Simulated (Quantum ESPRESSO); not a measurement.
# GeBr₂ seen along its three axes

GeBr₂, trigonal, space group P3̄m1 (No. 164), with a = 3.916 Å and c = 6.113 Å. This is the relaxed structure, by LDA in Quantum ESPRESSO.

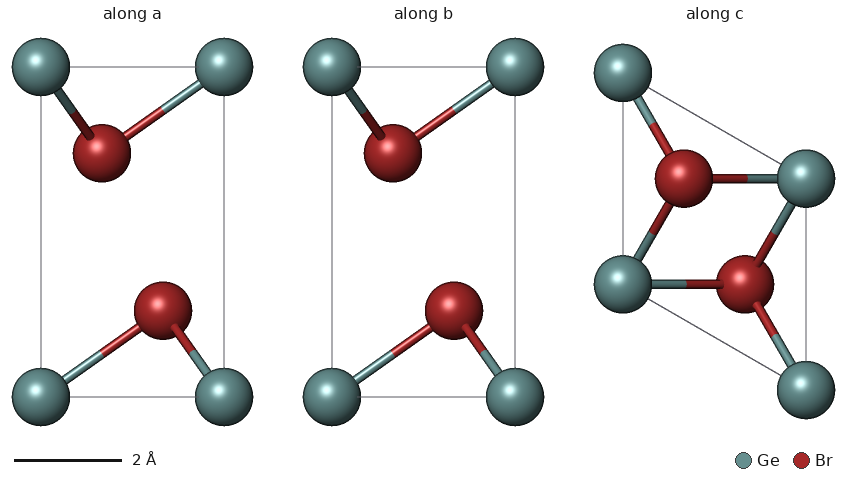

Down c the outline of the cell is a rhombus with angles of 60° and 120°, 3.92 Å on a side. The other two views show the cell's height c = 6.11 Å.

Atoms that lie behind one another merge in such a view: the 10 balls drawn show at 6 places down a, 6 places down b and 6 places down c.

The structure was constructed for the calculation and doesn't come from an experiment.

Run time: 5.5 min on 4 MPI ranks of Arm Neoverse V2, shared host (Quantum ESPRESSO's pw.x, cell relaxation, LDA, GeBr2, 3 atoms, k-mesh 9×9×4, cutoff 78 Ry).

[This study's Quantum ESPRESSO runs used version 7.5.]
